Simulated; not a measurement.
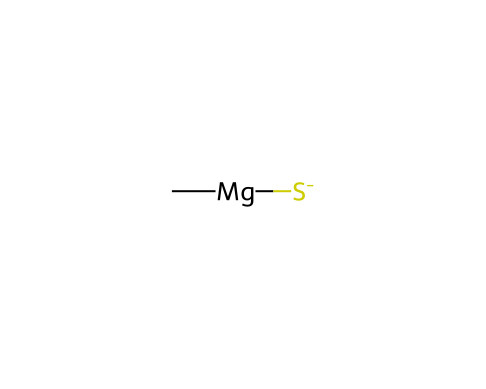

Simulated data, not a measurement (program: the program).

Charge −1, singlet.

Q: Transcribe the drawing into SMILES.

A: [CH3][Mg][S-]

Q: What is the molecular formula?

A: CH3MgS, charge -1.

Time and hardware: the PBE0-D4/def2-TZVPD relaxation behind this (6 atoms in its input) took 12 s (wall time) on 2 threads of Arm Neoverse V2. The host was shared with other jobs. The program was a development build.
